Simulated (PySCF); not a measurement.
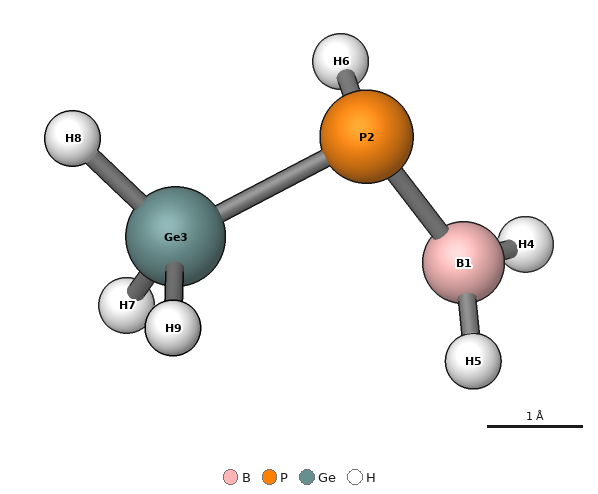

Figure 1. The structure as given in the input (ball-and-stick view, seen at a tilt; atoms are numbered from 1 in the order of the input). Sticks mark near contacts. Bond lengths as drawn: B–H 1.14 to 1.20 Å, B–P 1.83 Å, Ge–H 1.49 to 1.53 Å, Ge–P 2.27 Å and H–P 1.38 Å.

# Run report: GeBPH$_{6}$, geometry relaxation

- system: GeBPH$_{6}$
- method: PBE0-D3(BJ)/def2-SVP geometry optimisation, gas phase (PySCF 2.14.0)

## Input
```
{"job": {"xc": "PBE0", "basis": "def2-SVP", "d3": "d3bj", "grid": 1, "shake": 0.01, "kind": "geom"}, "charge": 0, "multiplicity": 1}
B     -1.715540    -0.377350    -0.280480
P     -0.625300     0.301700     1.023070
Ge     1.339860     0.424510    -0.110610
H     -2.375800    -1.283890    -0.090690
H     -1.851290     0.244270    -1.292170
H     -0.338230    -0.824050     1.765070
H      1.801150    -0.779730    -0.897340
H      2.474640     0.687500     0.883700
H      1.348320     1.589890    -1.034260
```

The first line tells a small driver script what to run in PySCF; the rest is the geometry in Å.

Launch command:
```bash
OMP_NUM_THREADS=1 python <driver script> task.json out
```

## Log
```
step   0  E = -2445.96684451  max force = 0.030644
step   1  E = -2445.97420644  max force = 0.005231
step   2  E = -2445.97461671  max force = 0.001247
step   3  E = -2445.97470875  max force = 0.001347
step   4  E = -2445.97478094  max force = 0.001657
step   5  E = -2445.97481541  max force = 0.000972
step   6  E = -2445.97484472  max force = 0.000350
step   7  E = -2445.97486473  max force = 0.000745
step   8  E = -2445.97487535  max force = 0.000727
step   9  E = -2445.97488134  max force = 0.000526
step  10  E = -2445.97488776  max force = 0.000302
optimisation converged
```

## Trajectory as extended XYZ (Å, eV, eV/Å), 11 frames, from step=0 to step=10
```
9
Properties=species:S:1:pos:R:3:forces:R:3 step=0 energy=-66558.14800
B    -1.7155   -0.3774   -0.2805    0.4372   1.2272  -0.6132
P    -0.6253    0.3017    1.0231    0.0732   0.7980   0.0503
Ge    1.3399    0.4245   -0.1106    0.7135   0.0266   0.3972
H    -2.3758   -1.2839   -0.0907   -1.0989  -1.5758   0.3378
H    -1.8513    0.2443   -1.2922    0.0668   0.1368  -0.3072
H    -0.3382   -0.8240    1.7651    0.1409  -0.8235   0.7202
H     1.8012   -0.7797   -0.8973   -0.1287  -0.5871  -0.2608
H     2.4746    0.6875    0.8837    0.0279   0.0154   0.3047
H     1.3483    1.5899   -1.0343   -0.2318   0.7823  -0.6290
9
Properties=species:S:1:pos:R:3:forces:R:3 step=1 energy=-66558.34833
B    -1.8343   -0.4691   -0.3436   -0.1196  -0.2690   0.0912
P    -0.7299    0.1990    0.9972    0.1121  -0.1867   0.1375
Ge    1.2966    0.4828   -0.0857    0.0151   0.0152  -0.1825
H    -2.5502   -1.4300   -0.1331    0.1019   0.2085  -0.0246
H    -1.9088    0.1257   -1.3872   -0.0021   0.0670  -0.0842
H    -0.4413   -0.9534    1.8001   -0.0669   0.2036  -0.1151
H     1.6672   -0.7868   -0.8945    0.0196   0.1902   0.0720
H     2.3691    0.7401    0.9933   -0.0530  -0.0028  -0.0690
H     1.1778    1.7073   -1.0327   -0.0069  -0.2261   0.1746
9
Properties=species:S:1:pos:R:3:forces:R:3 step=2 energy=-66558.35949
B    -1.8350   -0.4753   -0.3424   -0.0606  -0.0156   0.0280
P    -0.7221    0.1837    0.9971    0.0641  -0.0630  -0.0307
Ge    1.3000    0.4743   -0.0889   -0.0327  -0.0066   0.0100
H    -2.5751   -1.4057   -0.1246    0.0218   0.0425  -0.0045
H    -1.9024    0.1245   -1.3888    0.0210  -0.0006  -0.0036
H    -0.4453   -0.9559    1.8034   -0.0240   0.0274   0.0029
H     1.7025   -0.7686   -0.9014    0.0242   0.0032  -0.0086
H     2.3676    0.7531    0.9815    0.0124   0.0091   0.0072
H     1.1558    1.6855   -1.0220   -0.0262   0.0037  -0.0007
9
Properties=species:S:1:pos:R:3:forces:R:3 step=3 energy=-66558.36199
B    -1.8394   -0.4759   -0.3376    0.0072   0.0556  -0.0061
P    -0.7128    0.1684    0.9972    0.0214  -0.0342  -0.0693
Ge    1.3034    0.4697   -0.0922   -0.0123   0.0000   0.0476
H    -2.5993   -1.3858   -0.1192   -0.0189  -0.0155   0.0183
H    -1.8883    0.1203   -1.3879    0.0097  -0.0063   0.0143
H    -0.4487   -0.9657    1.8102   -0.0051  -0.0199   0.0311
H     1.7291   -0.7613   -0.9088    0.0108  -0.0232  -0.0101
H     2.3708    0.7686    0.9737    0.0078   0.0074   0.0020
H     1.1312    1.6773   -1.0217   -0.0207   0.0361  -0.0280
9
Properties=species:S:1:pos:R:3:forces:R:3 step=4 energy=-66558.36396
B    -1.8460   -0.4754   -0.3331    0.0358   0.0852   0.0072
P    -0.6969    0.1392    0.9932   -0.0085  -0.0195  -0.0739
Ge    1.3110    0.4656   -0.0970    0.0133   0.0212   0.0418
H    -2.6353   -1.3541   -0.1000   -0.0398  -0.0479   0.0090
H    -1.8780    0.1175   -1.3862   -0.0014  -0.0127   0.0197
H    -0.4497   -0.9898    1.8167    0.0083  -0.0318   0.0247
H     1.7707   -0.7528   -0.9149   -0.0070  -0.0258   0.0006
H     2.3755    0.7987    0.9622    0.0040   0.0068  -0.0046
H     1.0946    1.6667   -1.0271   -0.0048   0.0246  -0.0244
9
Properties=species:S:1:pos:R:3:forces:R:3 step=5 energy=-66558.36490
B    -1.8551   -0.4739   -0.3260    0.0350   0.0500   0.0027
P    -0.6836    0.1153    0.9886   -0.0231  -0.0258  -0.0330
Ge    1.3185    0.4661   -0.1006    0.0151   0.0246   0.0120
H    -2.6626   -1.3361   -0.0880   -0.0192  -0.0269   0.0121
H    -1.8804    0.1204   -1.3776   -0.0124  -0.0007   0.0071
H    -0.4424   -1.0127    1.8161    0.0124  -0.0149   0.0070
H     1.7999   -0.7494   -0.9117   -0.0109  -0.0161   0.0076
H     2.3803    0.8288    0.9516   -0.0034   0.0054  -0.0047
H     1.0714    1.6571   -1.0386    0.0065   0.0043  -0.0108
9
Properties=species:S:1:pos:R:3:forces:R:3 step=6 energy=-66558.36570
B    -1.8668   -0.4711   -0.3186   -0.0002   0.0015   0.0180
P    -0.6688    0.0870    0.9805   -0.0092  -0.0108   0.0097
Ge    1.3274    0.4692   -0.1058    0.0093   0.0166  -0.0159
H    -2.6846   -1.3219   -0.0669    0.0058  -0.0006  -0.0064
H    -1.9032    0.1326   -1.3638   -0.0114   0.0026  -0.0002
H    -0.4248   -1.0422    1.8066    0.0075   0.0017  -0.0157
H     1.8317   -0.7492   -0.9002   -0.0083   0.0000   0.0114
H     2.3818    0.8673    0.9410   -0.0065   0.0036  -0.0036
H     1.0536    1.6439   -1.0589    0.0129  -0.0147   0.0027
9
Properties=species:S:1:pos:R:3:forces:R:3 step=7 energy=-66558.36624
B    -1.8779   -0.4684   -0.3090   -0.0173  -0.0298   0.0049
P    -0.6586    0.0698    0.9753    0.0024   0.0045   0.0383
Ge    1.3330    0.4731   -0.1116   -0.0028   0.0007  -0.0258
H    -2.6943   -1.3210   -0.0543    0.0203   0.0175  -0.0037
H    -1.9317    0.1486   -1.3452   -0.0071   0.0081  -0.0056
H    -0.4037   -1.0632    1.7933    0.0020   0.0063  -0.0217
H     1.8512   -0.7526   -0.8855   -0.0009   0.0078   0.0071
H     2.3797    0.8979    0.9320   -0.0052   0.0029   0.0000
H     1.0483    1.6315   -1.0814    0.0086  -0.0180   0.0065
9
Properties=species:S:1:pos:R:3:forces:R:3 step=8 energy=-66558.36653
B    -1.8846   -0.4662   -0.3009   -0.0197  -0.0262  -0.0028
P    -0.6523    0.0619    0.9740    0.0124   0.0206   0.0374
Ge    1.3349    0.4754   -0.1174   -0.0060  -0.0091  -0.0143
H    -2.6936   -1.3247   -0.0438    0.0128   0.0130  -0.0033
H    -1.9570    0.1631   -1.3288    0.0004   0.0031  -0.0023
H    -0.3859   -1.0759    1.7808   -0.0027  -0.0012  -0.0167
H     1.8619   -0.7569   -0.8741    0.0038   0.0065   0.0014
H     2.3756    0.9182    0.9245   -0.0013   0.0027  -0.0006
H     1.0472    1.6205   -1.1007    0.0001  -0.0095   0.0013
9
Properties=species:S:1:pos:R:3:forces:R:3 step=9 energy=-66558.36669
B    -1.8880   -0.4643   -0.2925   -0.0065  -0.0089  -0.0128
P    -0.6477    0.0599    0.9770    0.0098   0.0222   0.0270
Ge    1.3345    0.4761   -0.1230   -0.0056  -0.0110  -0.0027
H    -2.6908   -1.3280   -0.0364    0.0017   0.0027   0.0029
H    -1.9717    0.1730   -1.3148    0.0028  -0.0005   0.0006
H    -0.3733   -1.0834    1.7725   -0.0032  -0.0077  -0.0068
H     1.8667   -0.7606   -0.8680    0.0050   0.0010  -0.0022
H     2.3732    0.9323    0.9152    0.0018   0.0025  -0.0018
H     1.0431    1.6106   -1.1162   -0.0059  -0.0002  -0.0043
9
Properties=species:S:1:pos:R:3:forces:R:3 step=10 energy=-66558.36687
B    -1.8898   -0.4613   -0.2801    0.0094   0.0131  -0.0152
P    -0.6408    0.0586    0.9842    0.0032   0.0155   0.0102
Ge    1.3326    0.4756   -0.1313   -0.0012  -0.0071   0.0069
H    -2.6864   -1.3296   -0.0242   -0.0104  -0.0096   0.0059
H    -1.9844    0.1839   -1.2967    0.0034  -0.0052   0.0037
H    -0.3588   -1.0929    1.7647   -0.0026  -0.0111   0.0039
H     1.8711   -0.7656   -0.8637    0.0031  -0.0049  -0.0033
H     2.3721    0.9509    0.8975    0.0046   0.0019  -0.0039
H     1.0305    1.5958   -1.1367   -0.0094   0.0075  -0.0082
```

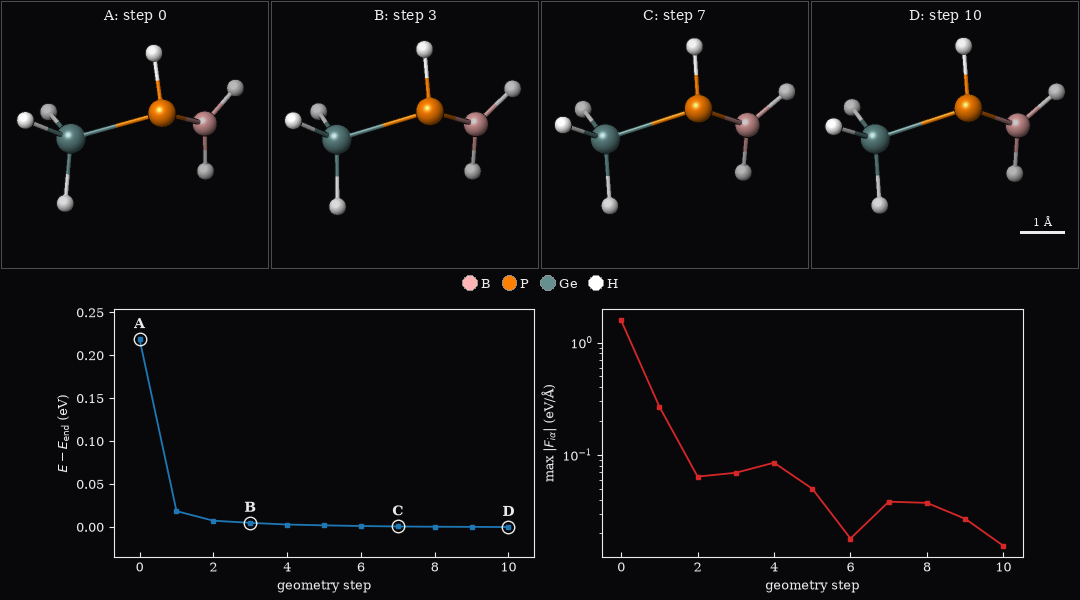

Figure 2. Frames of the relaxation (ball-and-stick view, seen at a tilt) above the curves, on which the letters mark them (steps are counted from 0).

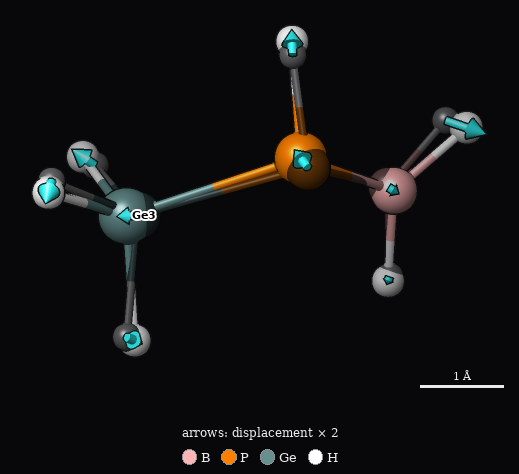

Figure 3. Start (faint) and end (solid) with the displacements as teal arrows, magnified 2 times (ball-and-stick view, seen at a tilt). The two geometries are laid on each other by the best rigid fit. The largest move after the best rigid fit is that of H4, 0.28 Å. Largest moves by element: H 0.28 Å, P 0.19 Å, Ge 0.13 Å, B 0.08 Å. Among the contacts that change: B1–H4 1.137 → 1.206 Å, Ge3–H9 1.487 → 1.535 Å, P2–H6 1.379 → 1.419 Å, P2–Ge3 2.272 → 2.305 Å. Among the angles that change: B1–P2–Ge3 100.4° → 107.3°, Ge3–P2–H6 97.6° → 104.1°, P2–Ge3–H7 118.7° → 112.6°. After 10 geometry steps the energy has fallen by 0.219 eV. Largest force component: 1.6 eV/Å at the start, 0.015 eV/Å at the end. (Atoms are counted from 1 in the order of the input.)

## Summary

```tsv
quantity	value
outcome	converged
total energy	−2445.974888 hartree
dipole moment	1.15 D
point group	C1
hardware	1 CPU thread, shared host
wall time	36 s
peak memory	0.39 GiB
```

Hardware used: one thread of Arm Neoverse V1. The machine was shared with other jobs.
